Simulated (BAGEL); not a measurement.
# Two attempts at triplet C3H4FN

Wanted: the energy of triplet C3H4FN, UHF/def2-SVP (density fitting with qzvpp-jkfit).

The results are computed with BAGEL 1.2.2.

25 further runs of the same task are left out: 2 that didn't finish, 23 set aside as unsound or not needed.

## (1) The molecule

C3H4FN has 9 atoms, charge 0, and is taken as a triplet. As SMILES of the parent species, `N#CCCF`. The shape is that of a GFN2-xTB optimisation. This is one conformer, not always the lowest. That shape belongs to the parent species and isn't relaxed for this state.

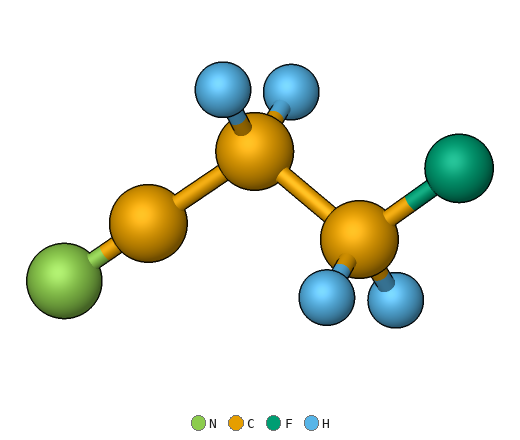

The structure, seen from a chosen angle (nitrogen green, carbon amber, fluorine teal, hydrogen blue).

## (2) Try one

The input, hf.json:

```json
{ "bagel": [

{
  "title": "molecule",
  "basis": "svp",
  "df_basis": "qzvpp-jkfit",
  "angstrom": true,
  "geometry": [
    { "atom": "N", "xyz": [   -1.148140,    1.962970,    1.293650 ] },
    { "atom": "C", "xyz": [   -0.476170,    1.103940,    0.954330 ] },
    { "atom": "C", "xyz": [    0.368960,    0.021630,    0.519890 ] },
    { "atom": "C", "xyz": [   -0.085650,   -0.507720,   -0.841540 ] },
    { "atom": "F", "xyz": [    0.736810,   -1.532580,   -1.227670 ] },
    { "atom": "H", "xyz": [    1.400560,    0.379370,    0.451330 ] },
    { "atom": "H", "xyz": [    0.328700,   -0.782560,    1.260780 ] },
    { "atom": "H", "xyz": [   -1.103020,   -0.910350,   -0.796110 ] },
    { "atom": "H", "xyz": [   -0.022050,    0.265290,   -1.614670 ] }
  ]
},
{ "title": "rohf", "nopen": 2 },
{ "title": "print", "file": "orbitals.molden", "orbitals": true }

]}
```

Started as:

```console
BAGEL_NUM_THREADS=1 BAGEL hf.json > hf.out
```

What it wrote:

```text
* using 1 threads per process

  ===============================================================
  ===============================================================

  *** Geometry ***

  { "atom" : "N", "xyz" : [     -2.169670,      3.709476,      2.444644 ] },
  { "atom" : "C", "xyz" : [     -0.899831,      2.086144,      1.803422 ] },
  { "atom" : "C", "xyz" : [      0.697233,      0.040875,      0.982450 ] },
  { "atom" : "C", "xyz" : [     -0.161855,     -0.959452,     -1.590280 ] },
  { "atom" : "F", "xyz" : [      1.392369,     -2.896156,     -2.319960 ] },
  { "atom" : "H", "xyz" : [      2.646675,      0.716905,      0.852890 ] },
  { "atom" : "H", "xyz" : [      0.621153,     -1.478824,      2.382529 ] },
  { "atom" : "H", "xyz" : [     -2.084406,     -1.720312,     -1.504430 ] },
  { "atom" : "H", "xyz" : [     -0.041668,      0.501325,     -3.051284 ] },

  Number of auxiliary basis functions:      451

  Since a DF basis is specified, we compute 2- and 3-index integrals:
    o Being stored without compression. Storage requirement is 0.029 GB

  Number of basis functions:       90
  Number of electrons      :       38

    * METHOD: MOLECULE                             0.21

  *** Open-shell HF ***

  === Nuclear Repulsion ===
   152.9597143854

      * DIIS with orbital gradients will be used.

  === ROHF iteration (svp) ===
      0       -268.91383785          0.03541727           0.11
      1       -269.06640361          0.03465420           0.11
      2       -269.17997609          0.02591375           0.10
      3       -269.31666060          0.00469498           0.10
      4       -269.33500710          0.00222747           0.10
      5       -269.33912700          0.00100193           0.11
      6       -269.33970625          0.00033745           0.11
      7       -269.33982393          0.00015665           0.11
      8       -269.33985608          0.00010640           0.11
      9       -269.33987646          0.00006098           0.11
     10       -269.33988570          0.00003709           0.11
     11       -269.33989040          0.00003446           0.11
     12       -269.33989314          0.00003654           0.11
     13       -269.33989087          0.00002945           0.11
     14       -269.33988717          0.00001656           0.11
     15       -269.33988654          0.00000954           0.11
     16       -269.33988659          0.00000481           0.10
     17       -269.33988696          0.00000311           0.11
     18       -269.33988711          0.00000228           0.11
     19       -269.33988714          0.00000190           0.10
     20       -269.33988716          0.00000183           0.11
     21       -269.33988717          0.00000194           0.10
     22       -269.33988713          0.00000174           0.10
     23       -269.33988713          0.00000144           0.11
     24       -269.33988716          0.00000119           0.10
     25       -269.33988717          0.00000097           0.10
     26       -269.33988717          0.00000080           0.11
[... 60 lines of this table left out ...]
     87       -269.33988719          0.00000002           0.11
     88       -269.33988719          0.00000002           0.11
     89       -269.33988719          0.00000003           0.11
     90       -269.33988719          0.00000002           0.11
     91       -269.33988719          0.00000002           0.11
     92       -269.33988719          0.00000002           0.11
     93       -269.33988719          0.00000002           0.11
     94       -269.33988719          0.00000003           0.11
     95       -269.33988719          0.00000002           0.11
     96       -269.33988719          0.00000002           0.11
     97       -269.33988719          0.00000002           0.11
     98       -269.33988719          0.00000002           0.11
     99       -269.33988719          0.00000002           0.11
    * Max iteration reached in SCF.

    * S^2 (ROHF) is 2.0000

    * Permanent dipole moment:
           (   -0.265887,     0.271196,     0.030698) a.u.

    * METHOD: ROHF                                11.01

    * METHOD: PRINT                                0.02

  ===============================================================
```

Run time: 11 s. Hardware: 1 thread of Arm Neoverse V1, shared host; peak memory 0.12 GiB.

## (3) Diagnosis

No converged result was reached.

Among its listed settings the sound run differs in this, and the input shows the rest: reference UHF in place of ROHF. The next try takes another reference, UHF in place of ROHF: a different method, not a cure for the first.

## (4) Try two

The input, calc.json:

```json
{ "bagel": [

{
  "title": "molecule",
  "basis": "svp",
  "df_basis": "qzvpp-jkfit",
  "angstrom": "true",
  "geometry": [
    { "atom": "N", "xyz": [   -1.148140,    1.962970,    1.293650 ] },
    { "atom": "C", "xyz": [   -0.476170,    1.103940,    0.954330 ] },
    { "atom": "C", "xyz": [    0.368960,    0.021630,    0.519890 ] },
    { "atom": "C", "xyz": [   -0.085650,   -0.507720,   -0.841540 ] },
    { "atom": "F", "xyz": [    0.736810,   -1.532580,   -1.227670 ] },
    { "atom": "H", "xyz": [    1.400560,    0.379370,    0.451330 ] },
    { "atom": "H", "xyz": [    0.328700,   -0.782560,    1.260780 ] },
    { "atom": "H", "xyz": [   -1.103020,   -0.910350,   -0.796110 ] },
    { "atom": "H", "xyz": [   -0.022050,    0.265290,   -1.614670 ] }
  ]
},
{ "title": "uhf", "nopen": 2 },
{ "title": "print", "file": "orbitals.molden", "orbitals": "true" }

]}
```

Started as:

```console
BAGEL_NUM_THREADS=1 BAGEL calc.json > calc.out
```

What it wrote:

```text
* using 1 threads per process

  ===============================================================
  ===============================================================

  *** Geometry ***

  { "atom" : "N", "xyz" : [     -2.169670,      3.709476,      2.444644 ] },
  { "atom" : "C", "xyz" : [     -0.899831,      2.086144,      1.803422 ] },
  { "atom" : "C", "xyz" : [      0.697233,      0.040875,      0.982450 ] },
  { "atom" : "C", "xyz" : [     -0.161855,     -0.959452,     -1.590280 ] },
  { "atom" : "F", "xyz" : [      1.392369,     -2.896156,     -2.319960 ] },
  { "atom" : "H", "xyz" : [      2.646675,      0.716905,      0.852890 ] },
  { "atom" : "H", "xyz" : [      0.621153,     -1.478824,      2.382529 ] },
  { "atom" : "H", "xyz" : [     -2.084406,     -1.720312,     -1.504430 ] },
  { "atom" : "H", "xyz" : [     -0.041668,      0.501325,     -3.051284 ] },

  Number of auxiliary basis functions:      451

  Since a DF basis is specified, we compute 2- and 3-index integrals:
    o Being stored without compression. Storage requirement is 0.029 GB

  Number of basis functions:       90
  Number of electrons      :       38

    * METHOD: MOLECULE                             0.21

  *** Open-shell HF ***

  === Nuclear Repulsion ===
   152.9597143854

      * DIIS with orbital gradients will be used.

  === UHF iteration (svp) ===
      0       -268.91383785          0.03541727           0.11
      1       -269.08006232          0.03391911           0.10
      2       -269.20556175          0.02402681           0.11
      3       -269.32313919          0.00438401           0.11
      4       -269.34217550          0.00209593           0.10
      5       -269.34687277          0.00095674           0.10
      6       -269.34754631          0.00032843           0.11
      7       -269.34771285          0.00011308           0.11
      8       -269.34773177          0.00006168           0.11
      9       -269.34774255          0.00003494           0.11
     10       -269.34774598          0.00002921           0.11
     11       -269.34774796          0.00003004           0.10
     12       -269.34774756          0.00002924           0.10
     13       -269.34774552          0.00002184           0.10
     14       -269.34774430          0.00001299           0.11
     15       -269.34774399          0.00000543           0.10
     16       -269.34774401          0.00000267           0.10
     17       -269.34774402          0.00000201           0.10
     18       -269.34774404          0.00000149           0.11
     19       -269.34774405          0.00000127           0.10
     20       -269.34774405          0.00000130           0.10
     21       -269.34774405          0.00000131           0.10
     22       -269.34774404          0.00000097           0.10
     23       -269.34774404          0.00000074           0.10
     24       -269.34774404          0.00000066           0.10
     25       -269.34774404          0.00000063           0.10
     26       -269.34774405          0.00000061           0.10
[... 60 lines of this table left out ...]
     87       -269.34774408          0.00000003           0.11
     88       -269.34774408          0.00000003           0.12
     89       -269.34774408          0.00000003           0.11
     90       -269.34774408          0.00000003           0.11
     91       -269.34774408          0.00000003           0.11
     92       -269.34774408          0.00000003           0.12
     93       -269.34774408          0.00000003           0.11
     94       -269.34774408          0.00000003           0.11
     95       -269.34774408          0.00000003           0.12
     96       -269.34774408          0.00000003           0.11
     97       -269.34774408          0.00000002           0.10
     98       -269.34774408          0.00000001           0.11
     99       -269.34774408          0.00000001           0.12
    * SCF iteration converged.

    * S^2 (UHF) is 2.0188

    * Permanent dipole moment:
           (   -0.265015,     0.274599,     0.035467) a.u.

    * METHOD: UHF                                 10.85

    * METHOD: PRINT                                0.02

  ===============================================================
```

Wall time 11 s (1 thread of Arm Neoverse V1, shared host); peak memory 0.12 GiB.

## (5) Outcome

At UHF/def2-SVP (density fitting with qzvpp-jkfit):

| quantity | value |
| --- | --- |
| total energy | -269.34774 Eh |
| dipole moment | 0.97 D |
| ⟨S²⟩ | 2.019 |
